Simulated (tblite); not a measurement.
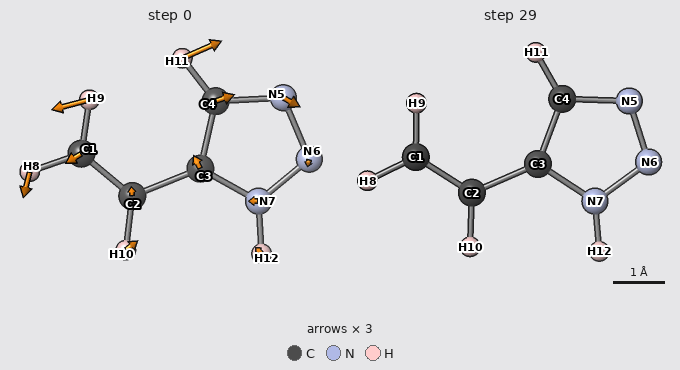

The structure of C4H5N3 before (left) and after (right) a relaxation, at one scale. The orange arrows give the displacements, 3 times their true length.

Style: ball-and-stick. Shown face on.

These are results of GFN2-xTB geometry optimisation, gas phase (tblite 0.8.0), not measurements. 

Summarise the run.

Answer. Over 29 geometry steps the energy falls by 31.8 kJ/mol. H11 moves most after the best rigid fit: 0.29 Å. By element the largest moves are H 0.29 Å, C 0.14 Å, N 0.14 Å. Near-neighbour distances that change, for instance: N5–N6 1.333 → 1.278 Å, N7–H12 1.054 → 1.008 Å, C3–N7 1.333 → 1.361 Å, C2–C3 1.466 → 1.439 Å. Bond angles that change, for instance: C2–C3–C4 124.5° → 133.9°, C1–C2–C3 118.4° → 124.1°, C3–N7–H12 122.5° → 128.1°.
